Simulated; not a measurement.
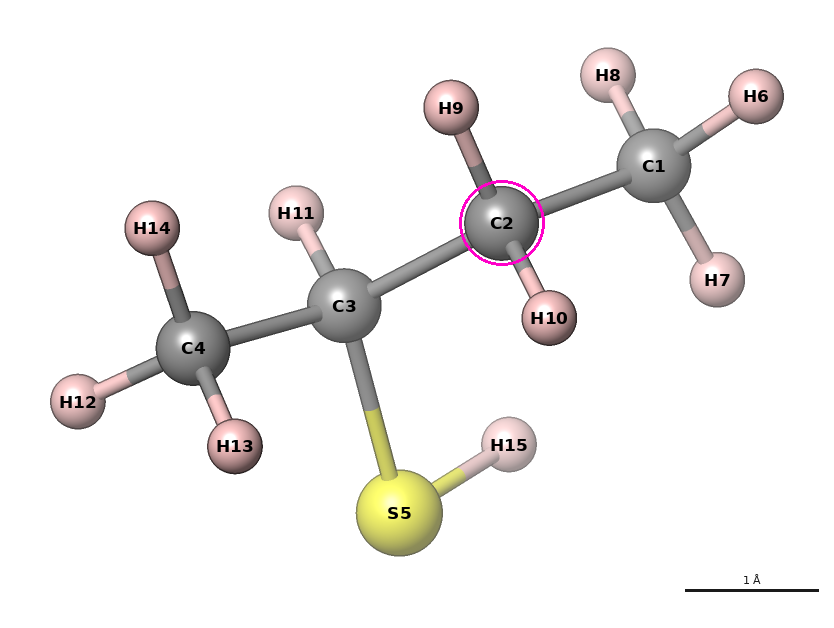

Orthographic view. Distant atoms are faded towards the background colour. Computed geometry: PBE0-D4/def2-TZVP optimisation.

> Which atoms are bonded to the circled atom?

The circled atom is C2; it is bonded to C1, C3, H9, H10.

> Which atom is farthest from the viewer?

H15, 2.0 Å behind the mean position.

> What is the shortest path along bonds from the circled atom to H14?

C2–C3–C4–H14, 3 bonds; through space the two are 2.73 Å apart.

> Which two atoms are farthest apart in space?

H6 and H12, 5.59 Å.

Cost: the PBE0-D4/def2-TZVP relaxation behind this (15 atoms in its input) needed 29 s of wall time on 4 threads of Intel Xeon. The host was shared, and the program was a development build.
